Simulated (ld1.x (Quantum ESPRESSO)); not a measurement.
# A PAW potential for thulium, from input to tests

Aim: build the potential from the settings below, then test how well it stands in for the atom: other configurations, scattering, ghost states and the plane-wave cutoff that it needs.

Method: ld1.x (Quantum ESPRESSO) 7.5, LDA (PW92), scalar-relativistic.

## 1. The atom and the settings

The settings as typed:

- element: thulium (Tm, Z = 69)
- type: PAW
- frozen core: [Kr] 4d10
- valence charge: 23
- reference configuration: 4f13 5s2 5p6 5d0 6s2 6p0
- partial waves: 5s (bound): rcut 1.60, rcutus 1.70 bohr; 6s (bound): rcut 1.60, rcutus 1.70 bohr; 5p (bound): rcut 2.50, rcutus 3.05 bohr; 6p (bound, empty): rcut 2.50, rcutus 3.05 bohr; 5d (bound, empty): rcut 2.25, rcutus 2.70 bohr; 5d channel at 1.65 Ry: rcut 2.25, rcutus 2.70 bohr; 4f (bound): rcut 1.15, rcutus 1.30 bohr; 4f channel at 2.65 Ry: rcut 1.15, rcutus 1.30 bohr
- local potential: all-electron potential smoothed inside 1.40 bohr (lloc = -1)
- core correction: a·sin(br)/r model core inside 0.95 bohr
- augmentation charge: BG, radius 1.05 bohr

The nodes and maxima of the atom's own shells, from an earlier all-electron run, set the scale for the radii.

All-electron outer shells of the reference configuration (LDA (PW92), scalar-relativistic, ld1.x):

| shell | level (eV) | outermost node (bohr) | outermost maximum (bohr) |
| --- | --- | --- | --- |
| 4p | -325.67 | 0.26 | 0.49 |
| 4d | -171.46 | 0.24 | 0.50 |
| 5s | -53.55 | 0.59 | 1.10 |
| 5p | -27.06 | 0.64 | 1.26 |
| 6s | -4.03 | 1.49 | 3.25 |
| 4f | -3.32 | – | 0.49 |
| 6p | -1.17 | 1.84 | 4.67 |
| 5d | -0.95 | 0.72 | 2.12 |

## 2. Generating the potential

File Tm.in:

```
 &input
   title='Tm', zed=69., rel=1, dft='PW', iswitch=3,
   config='[Xe] 4f13 5d0 6s2 6p0',
   nld=4, rlderiv=3.30, eminld=-6.0, emaxld=5.0, deld=0.02
 /
 &inputp
   pseudotype=3, lpaw=.true., tm=.true., lloc=-1, rcloc=1.40,
   nlcc=.true., rcore=0.95,
   which_augfun='BG', rmatch_augfun=1.05,
   file_pseudopw='Tm.UPF', file_wfcaegen='ae.wfc', file_wfcncgen='nc.wfc', file_beta='beta', file_chi='chi', file_wfcusgen='us.wfc'
 /
8
5S  1  0   2.00   0.00  1.60  1.70  0.0
6S  2  0   2.00   0.00  1.60  1.70  0.0
5P  2  1   6.00   0.00  2.50  3.05  0.0
6P  3  1   0.00   0.00  2.50  3.05  0.0
5D  3  2   0.00   0.00  2.25  2.70  0.0
5D  3  2   0.00   1.65  2.25  2.70  0.0
4F  4  3  13.00   0.00  1.15  1.30  0.0
4F  4  3   0.00   2.65  1.15  1.30  0.0
 &test
   configts(1)='4f13 5s2 5p6 5d0 6s2 6p0'
 /
```

On the command line:

```bash
$ ld1.x < Tm.in > Tm.out
```

What the program wrote to Tm.out (without the banner and most projector matrices):

```text
     Program LD1 v.7.5
     --------------------------- All-electron run ----------------------------

     Tm
     scalar relativistic calculation

     atomic number is 69.00
     dft =PW   lsd =0 sic =0 latt =0  beta=0.20 tr2=1.0E-14
     Exchange-correlation= PW
                           (   1   4   0   0   0   0   0)
     mesh =1269 r(mesh) = 101.07810 a.u. xmin = -7.00 dx = 0.01250
     1 Ry =  13.60569312 eV, c = 137.03599908

     n l     nl                  e(Ry)          e(Ha)          e(eV)
     1 0     1S 1( 2.00)     -4353.9933     -2176.9967    -59239.0971
     2 0     2S 1( 2.00)      -734.6674      -367.3337     -9995.6592
     2 1     2P 1( 6.00)      -648.9068      -324.4534     -8828.8264
     3 0     3S 1( 2.00)      -165.0719       -82.5359     -2245.9173
     3 1     3P 1( 6.00)      -139.1066       -69.5533     -1892.6411
     4 0     4S 1( 2.00)       -32.4726       -16.2363      -441.8127
     4 1     4P 1( 6.00)       -23.9364       -11.9682      -325.6707
     3 2     3D 1(10.00)      -106.9950       -53.4975     -1455.7415
     5 0     5S 1( 2.00)        -3.9355        -1.9678       -53.5457
     5 1     5P 1( 6.00)        -1.9886        -0.9943       -27.0556
     4 2     4D 1(10.00)       -12.6018        -6.3009      -171.4562
     4 3     4F 1(13.00)        -0.2438        -0.1219        -3.3170
     5 2     5D 1( 0.00)        -0.0699        -0.0350        -0.9514
     6 0     6S 1( 2.00)        -0.2963        -0.1482        -4.0317
     6 1     6P 1( 0.00)        -0.0859        -0.0430        -1.1687

     final scf error:  7.2E-15 reached in  37 iterations

     Etot =  -27118.051474 Ry,  -13559.025737 Ha, -368959.886455 eV

     Ekin =   29472.253409 Ry,   14736.126704 Ha,  400990.435523 eV
     Encl =  -66672.366827 Ry,  -33336.183413 Ha, -907123.762831 eV
     Eh   =   10635.442564 Ry,    5317.721282 Ha,  144702.567746 eV
     Exc  =    -553.380620 Ry,    -276.690310 Ha,   -7529.126894 eV

     normalization and overlap integrals

     s(1S/1S) =  1.000000  <r> =   0.0200  <r2> =    0.0005  r(max) =   0.0126
     s(2S/2S) =  1.000000  <r> =   0.0849  <r2> =    0.0085  r(max) =   0.0718
     s(2P/2P) =  1.000000  <r> =   0.0754  <r2> =    0.0069  r(max) =   0.0588
     s(3S/3S) =  1.000000  <r> =   0.2212  <r2> =    0.0559  r(max) =   0.2026
     s(3P/3P) =  1.000000  <r> =   0.2205  <r2> =    0.0563  r(max) =   0.2001
     s(4S/4S) =  1.000000  <r> =   0.4981  <r2> =    0.2802  r(max) =   0.4623
     s(4P/4P) =  1.000000  <r> =   0.5287  <r2> =    0.3183  r(max) =   0.4860
     s(3D/3D) =  1.000000  <r> =   0.1999  <r2> =    0.0469  r(max) =   0.1638
     s(5S/5S) =  1.000000  <r> =   1.2297  <r2> =    1.7063  r(max) =   1.0952
     s(5P/5P) =  1.000000  <r> =   1.4750  <r2> =    2.4886  r(max) =   1.2566
     s(4D/4D) =  1.000000  <r> =   0.5719  <r2> =    0.3800  r(max) =   0.4983
     s(4F/4F) =  1.000000  <r> =   0.8109  <r2> =    0.9281  r(max) =   0.4921
     s(5D/5D) =  1.000000  <r> =   3.6113  <r2> =   17.1359  r(max) =   2.1242
     s(6S/6S) =  1.000000  <r> =   3.9164  <r2> =   17.5330  r(max) =   3.2492
     s(6P/6P) =  1.000000  <r> =   5.7471  <r2> =   38.2656  r(max) =   4.6688

     ------------------------ End of All-electron run ------------------------

     --------------------- Generating PAW atomic setup --------------------

      Generating local potential from pseudized AE potential:
      Matching radius rcloc =   1.4000

      Local pseudo, rcloc= 1.406 Estimated cut-off energy=    12.64 Ry

      Computing core charge for nlcc:

       r > 0.95 : true rho core
       r < 0.95 : rho core = a sin(br)/r    a=  13.70  b=   2.89

      Integrated core pseudo-charge :   5.53
      Wfc-us  5S rcutus= 1.718  Estimated cut-off energy=    17.92 Ry
      Wfc-us  6S rcutus= 1.718  Estimated cut-off energy=    33.81 Ry
      Wfc-us  5P rcutus= 3.052  Estimated cut-off energy=     9.52 Ry
      Wfc-us  6P rcutus= 3.052  Estimated cut-off energy=    17.90 Ry
      Wfc-us  5D rcutus= 2.694  Estimated cut-off energy=    15.46 Ry
      Wfc-us  5D rcutus= 2.694  Estimated cut-off energy=    27.88 Ry
      Wfc-us  4F rcutus= 1.305  Estimated cut-off energy=    93.49 Ry
      Wfc-us  4F rcutus= 1.305  Estimated cut-off energy=   159.91 Ry

     Required augmentation: BG   radius:    1.050000
     Message from routine us2paw:
     WARNING: using Bloechl style augmentation functions is not a good idea, as analytical overlap are not implemented in pwscf: use BESSEL or GAUSS instead.
     Message from routine us2paw:
     WARNING: using Bloechl style augmentation functions is not a good idea, as analytical overlap are not implemented in pwscf: use BESSEL or GAUSS instead.
     Message from routine us2paw:
     WARNING: using Bloechl style augmentation functions is not a good idea, as analytical overlap are not implemented in pwscf: use BESSEL or GAUSS instead.
     Message from routine us2paw:
     WARNING: using Bloechl style augmentation functions is not a good idea, as analytical overlap are not implemented in pwscf: use BESSEL or GAUSS instead.
     [... 1 repeated line left out ...]
     WARNING: using Bloechl style augmentation functions is not a good idea, as analytical overlap are not implemented in pwscf: use BESSEL or GAUSS instead.
     [... 1 repeated line left out ...]
     WARNING: using Bloechl style augmentation functions is not a good idea, as analytical overlap are not implemented in pwscf: use BESSEL or GAUSS instead.
     [... 1 repeated line left out ...]
     WARNING: using Bloechl style augmentation functions is not a good idea, as analytical overlap are not implemented in pwscf: use BESSEL or GAUSS instead.
     [... 1 repeated line left out ...]
     WARNING: using Bloechl style augmentation functions is not a good idea, as analytical overlap are not implemented in pwscf: use BESSEL or GAUSS instead.
     [... 1 repeated line left out ...]
     WARNING: using Bloechl style augmentation functions is not a good idea, as analytical overlap are not implemented in pwscf: use BESSEL or GAUSS instead.
     [... 1 repeated line left out ...]
     WARNING: using Bloechl style augmentation functions is not a good idea, as analytical overlap are not implemented in pwscf: use BESSEL or GAUSS instead.
     [... 1 repeated line left out ...]
     WARNING: using Bloechl style augmentation functions is not a good idea, as analytical overlap are not implemented in pwscf: use BESSEL or GAUSS instead.
     [... 1 repeated line left out ...]
     WARNING: using Bloechl style augmentation functions is not a good idea, as analytical overlap are not implemented in pwscf: use BESSEL or GAUSS instead.
     [... 1 repeated line left out ...]
     WARNING: using Bloechl style augmentation functions is not a good idea, as analytical overlap are not implemented in pwscf: use BESSEL or GAUSS instead.
     [... 1 repeated line left out ...]
     WARNING: using Bloechl style augmentation functions is not a good idea, as analytical overlap are not implemented in pwscf: use BESSEL or GAUSS instead.
     [... 1 repeated line left out ...]
     WARNING: using Bloechl style augmentation functions is not a good idea, as analytical overlap are not implemented in pwscf: use BESSEL or GAUSS instead.
     [... 1 repeated line left out ...]
     WARNING: using Bloechl style augmentation functions is not a good idea, as analytical overlap are not implemented in pwscf: use BESSEL or GAUSS instead.
     [... 1 repeated line left out ...]
     WARNING: using Bloechl style augmentation functions is not a good idea, as analytical overlap are not implemented in pwscf: use BESSEL or GAUSS instead.
     [... 1 repeated line left out ...]
     WARNING: using Bloechl style augmentation functions is not a good idea, as analytical overlap are not implemented in pwscf: use BESSEL or GAUSS instead.
     [... 1 repeated line left out ...]
     WARNING: using Bloechl style augmentation functions is not a good idea, as analytical overlap are not implemented in pwscf: use BESSEL or GAUSS instead.
     [... 1 repeated line left out ...]
     WARNING: using Bloechl style augmentation functions is not a good idea, as analytical overlap are not implemented in pwscf: use BESSEL or GAUSS instead.
     [... 1 repeated line left out ...]
     WARNING: using Bloechl style augmentation functions is not a good idea, as analytical overlap are not implemented in pwscf: use BESSEL or GAUSS instead.
     [... 1 repeated line left out ...]
     WARNING: using Bloechl style augmentation functions is not a good idea, as analytical overlap are not implemented in pwscf: use BESSEL or GAUSS instead.
     [... 1 repeated line left out ...]
     WARNING: using Bloechl style augmentation functions is not a good idea, as analytical overlap are not implemented in pwscf: use BESSEL or GAUSS instead.
     [... 1 repeated line left out ...]
     WARNING: using Bloechl style augmentation functions is not a good idea, as analytical overlap are not implemented in pwscf: use BESSEL or GAUSS instead.
     [... 1 repeated line left out ...]
     WARNING: using Bloechl style augmentation functions is not a good idea, as analytical overlap are not implemented in pwscf: use BESSEL or GAUSS instead.
     [... 1 repeated line left out ...]
     WARNING: using Bloechl style augmentation functions is not a good idea, as analytical overlap are not implemented in pwscf: use BESSEL or GAUSS instead.
     [... 1 repeated line left out ...]
     WARNING: using Bloechl style augmentation functions is not a good idea, as analytical overlap are not implemented in pwscf: use BESSEL or GAUSS instead.
     [... 1 repeated line left out ...]
     WARNING: using Bloechl style augmentation functions is not a good idea, as analytical overlap are not implemented in pwscf: use BESSEL or GAUSS instead.
     [... 1 repeated line left out ...]
     WARNING: using Bloechl style augmentation functions is not a good idea, as analytical overlap are not implemented in pwscf: use BESSEL or GAUSS instead.
     [... 1 repeated line left out ...]
     WARNING: using Bloechl style augmentation functions is not a good idea, as analytical overlap are not implemented in pwscf: use BESSEL or GAUSS instead.
     Gaussians generated with zeta:    30.644133

     Estimated PAW energy = -929.829143 Ryd

     The PAW screened D coefficients
    14.06657     4.32928     0.00000     0.00000     0.00000     0.00000
     0.00000     0.00000
     4.32928     1.34163     0.00000     0.00000     0.00000     0.00000
     0.00000     0.00000
     0.00000     0.00000    -1.06918     1.13160     0.00000     0.00000
     0.00000     0.00000
     0.00000     0.00000     1.13160     1.56215     0.00000     0.00000
     0.00000     0.00000
     0.00000     0.00000     0.00000     0.00000     0.05806     0.26749
     0.00000     0.00000
     0.00000     0.00000     0.00000     0.00000     0.26749     0.28909
     0.00000     0.00000
     0.00000     0.00000     0.00000     0.00000     0.00000     0.00000
    -2.50030    -3.04927
     0.00000     0.00000     0.00000     0.00000     0.00000     0.00000
    -3.04927   -12.60563

     The PAW descreened D coefficients (US)
   -39.36079   -12.12178     0.00000     0.00000     0.00000     0.00000
     0.00000     0.00000
   -12.12178    -3.83317     0.00000     0.00000     0.00000     0.00000
     0.00000     0.00000
     0.00000     0.00000    58.27207   -17.98099     0.00000     0.00000
     0.00000     0.00000
     0.00000     0.00000   -17.98099   -32.50992     0.00000     0.00000
     0.00000     0.00000
     0.00000     0.00000     0.00000     0.00000     4.80481    -1.11101
     0.00000     0.00000
     0.00000     0.00000     0.00000     0.00000    -1.11101   -12.00588
     0.00000     0.00000
     0.00000     0.00000     0.00000     0.00000     0.00000     0.00000
    47.89068    10.11364
     0.00000     0.00000     0.00000     0.00000     0.00000     0.00000
    10.11364   -29.87638

     ------------------- End of pseudopotential generation -------------------

     [... the all-electron block is printed once more ...]


     Computing logarithmic derivative in   3.31071
     Computing logarithmic derivative in   3.31071
     Computing the partial wave expansion
     R is outside the sphere for l=    0 j= 0.00
     R is outside the sphere for l=    0 j= 0.00
     R is outside the sphere for l=    1 j= 0.00
     R is outside the sphere for l=    1 j= 0.00
     R is outside the sphere for l=    2 j= 0.00
     R is outside the sphere for l=    2 j= 0.00
     R is outside the sphere for l=    3 j= 0.00
     R is outside the sphere for l=    3 j= 0.00

     ---------------------- Testing the pseudopotential ----------------------

     Tm
     scalar relativistic calculation

     atomic number is 69.00   valence charge is 23.00
     dft = SLA  PW   NOGX NOGC   lsd =0 sic =0 latt =0  beta=0.20 tr2=1.0E-14
     mesh =1269 r(mesh) = 101.07810 xmin = -7.00 dx = 0.01250

     n l     nl             e AE (Ry)        e PS (Ry)    De AE-PS (Ry)
     4 3     4F   1(13.00)       -0.24379       -0.24407        0.00028
     1 0     5S   1( 2.00)       -3.93554       -3.93582        0.00029
     2 1     5P   1( 6.00)       -1.98855       -1.98872        0.00017
     3 2     5D   1( 0.00)       -0.06993       -0.07002        0.00009
     2 0     6S   1( 2.00)       -0.29632       -0.29639        0.00007
     3 1     6P   1( 0.00)       -0.08590       -0.08598        0.00008

     eps = 5.9E-15  iter = 21

     Etot =  -27118.051474 Ry,  -13559.025737 Ha, -368959.886455 eV
     Etotps =  -929.829159 Ry,    -464.914579 Ha,  -12650.970187 eV

     Ekin =     803.649682 Ry,     401.824841 Ha,   10934.210946 eV
     Encl =   -1604.767157 Ry,    -802.383578 Ha,  -21833.969465 eV
     Ehrt =     424.668414 Ry,     212.334207 Ha,    5777.908126 eV
     Ecxc =    -553.380098 Ry,    -276.690049 Ha,   -7529.119794 eV
     (Ecc =      -9.594094 Ry,      -4.797047 Ha,    -130.534301 eV)

     ---------------------- End of pseudopotential test ----------------------
```

It took 3.6 s on 1 thread of Neoverse-V1, shared host. (Generation and the later configuration tests together.)

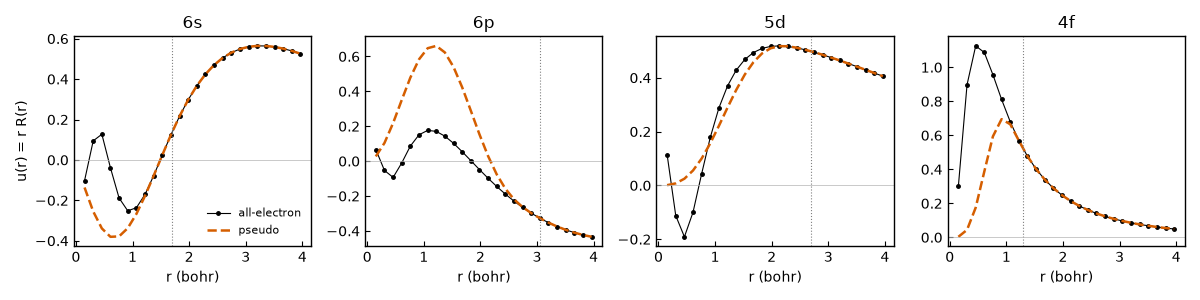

All-electron and pseudo partial waves (6s, 6p, 5d, 4f), with the matching radii dotted. The curves join 26 sampled radii, too few to resolve the innermost nodes.

(Part 1 of 2 ends here.)
